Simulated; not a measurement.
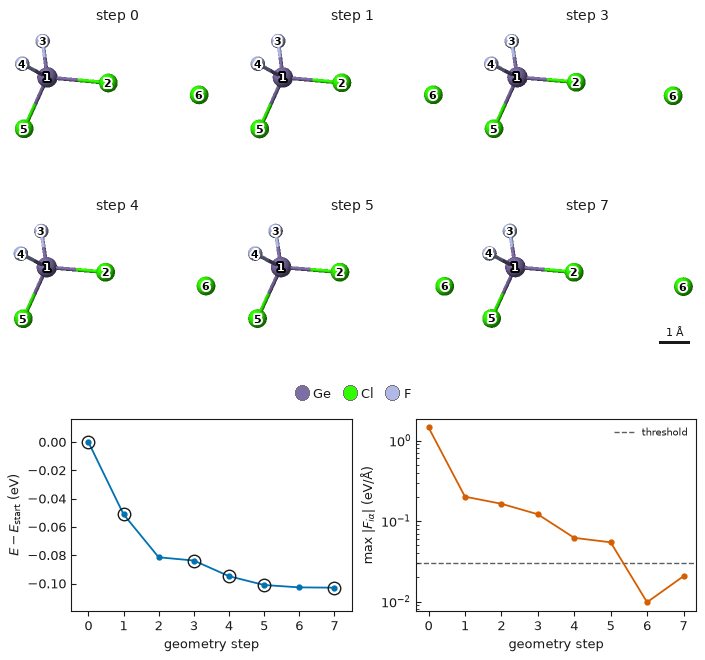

Frames of a relaxation of GeCl3F2 (multiplicity 2), marked on the history of the run. Style: ball-and-stick. Shown from a free direction.

The run was meant to prepare an end point of a later path (reaction) calculation, from a guessed geometry; whether the relaxed structure still is that end point isn't judged here.

Computed with UHF/def2-SVP. (collinear spin; force threshold 0.03 eV/Å; at most 50 steps)

Q: What happens along the run?

A: Cl6 moves most after the best rigid fit: 0.51 Å. Largest moves by element: Cl 0.51 Å, F 0.10 Å, Ge 0.07 Å. Near-neighbour distances that change, for instance: Ge1–Cl2 2.177 → 2.102 Å, Ge1–Cl5 2.097 → 2.103 Å. The energy falls by 0.103 eV in 7 geometry steps. The largest force component goes from 1.5 to 0.021 eV/Å. The run took 37 s on 4 threads of AMD EPYC 9R45 96-Core Processor (Zen 5), with other jobs on the host, peak memory 0.71 GiB. From step 0 to 1: Cl2 moves most (0.05 Å), energy −0.051 eV. From step 1 to 3: Cl6 moves most (0.17 Å), energy −0.033 eV. From step 3 to 4: Cl6 moves most (0.10 Å), energy −0.011 eV. From step 4 to 5: Cl6 moves most (0.13 Å), energy −0.006 eV. From step 5 to 7: Cl6 moves most (0.14 Å), energy −0.002 eV.

Limits of the set-up: the start holds two separate molecules, 3.2 Å apart at their closest, whose relative position is a soft coordinate and is computed without a dispersion correction; Hartree-Fock leaves out electron correlation.
